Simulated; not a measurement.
# CClLiSi: what the fields show

```yaml
atoms:
  - { symbol: C, position_ang: [1.5903, 0.6856, -2.4670] }
  - { symbol: Cl, position_ang: [0.3196, 0.8203, -1.2828] }
  - { symbol: Li, position_ang: [1.3537, 2.6368, -2.5122] }
  - { symbol: Si, position_ang: [2.7995, 0.6070, -3.6008] }
```

Geometry: B3LYP-D3(BJ)/def2-SVP.

Level of theory: isolated molecule in a Gaussian basis; Kohn-Sham density functional theory, functional PBE0.

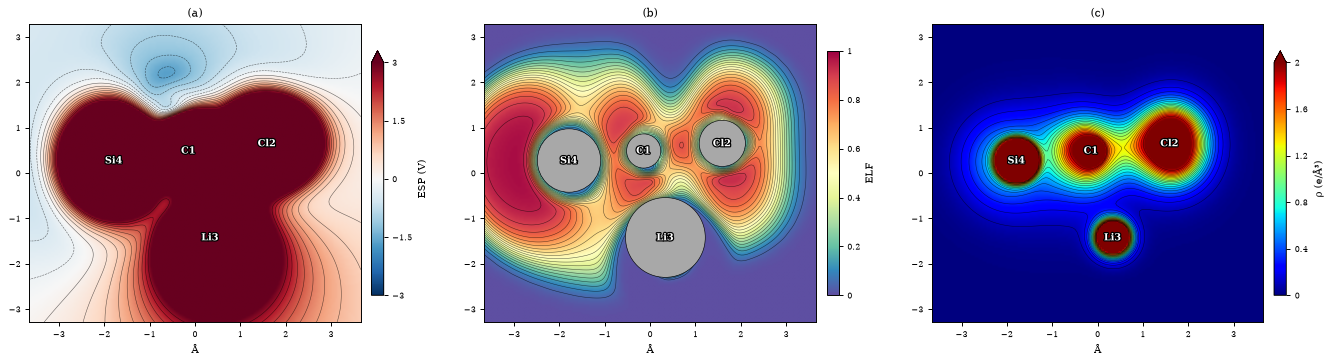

Figure 1. (a) electrostatic potential; (b) electron localisation function; (c) electron density on the molecular plane. Grey discs cover the atomic cores in the ELF map.

Q: Describe what can be read from this map.

A:
- The plane passes through C, Cl, Li and Si nuclei.
- C–Si (1.66 Å): the density is about 1.1 e/Å³ at the midpoint; the ELF peaks at about 0.80 in the valence shell of C, 0.6 Å from its nucleus, and is about 0.60 at the midpoint.
- C–Cl (1.74 Å): ρ at the midpoint is about 1.4 e/Å³; the ELF peaks at about 0.85 between the atoms; localised, covalent bonding.
- C–Li (1.97 Å): ρ is about 0.41 e/Å³ halfway; the ELF peaks at about 0.85 in the valence shell of C, 0.7 Å from its nucleus, and is about 0.65 at the midpoint.
- Li–Cl (2.42 Å): the density is about 0.3 e/Å³ at the midpoint; the ELF peaks at about 0.75 in the valence shell of Cl, 0.8 Å from its nucleus, and falls to about 0 next to Li: a largely ionic contact.
- Li–Si (2.72 Å): ρ at the midpoint is about 0.34 e/Å³; the ELF peaks at about 0.75 in the valence shell of Si, 1.5 Å from its nucleus, and is about 0.75 at the midpoint.
- Outside the dense part of the molecule the potential is most negative (−1.6 V) near C1.

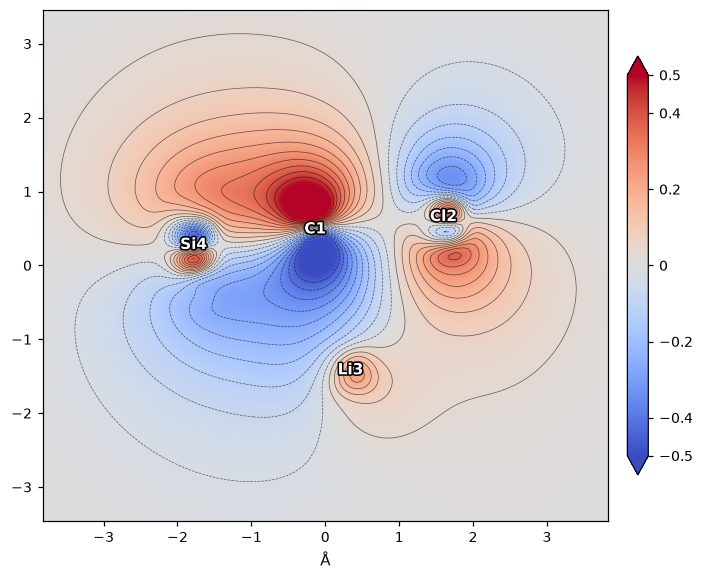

Figure 2. The HOMO−1 on the molecular plane (values in Å⁻³ᐟ²; the overall sign is arbitrary).

Q: What is the character of this orbital?

A: Its weight (Hirshfeld) is mainly on C1 (about 40 %), Si4 (about 35 %), Cl2 (about 15 %) and Li3 (about 10 %); it is symmetric in the molecular plane (an in-plane orbital: σ, lone-pair or in-plane π type). Its energy is −6.17 eV.

Timing: the run behind this (4 atoms in its input) took 9.3 s of wall time on one thread of Intel Xeon at 2.5 GHz (Skylake/Cascade Lake). Launch command: `dft run input.yaml --threads 1 --pin off --max-ram 2610MiB --events-out events.jsonl --progress --plain --runs-dir runs`. The host was shared, so the time is rough. The program was a development build.
